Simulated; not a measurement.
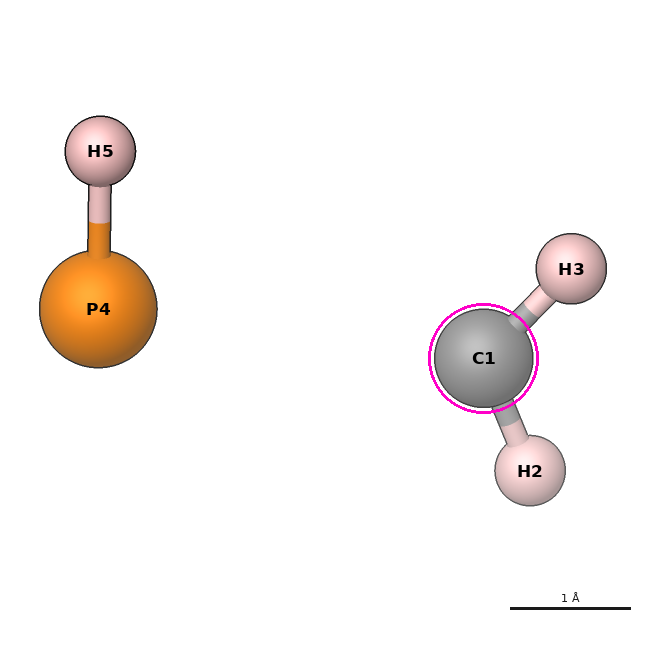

Simulated data, not a measurement (program: the program).

Orthographic view. Depth is shown by fading: the farther an atom, the more it takes the colour of the background. Geometry: a fixed input geometry, not necessarily a minimum.

Question: Name the neighbours of the circled atom.

Answer: The circled atom is C1; it is bonded to H2, H3.

Question: Which atom is nearest the viewer?

Answer: H5, 0.6 Å in front of the mean position.

Question: Which two atoms are farthest apart in space?

Answer: H2 and H5, 4.63 Å.
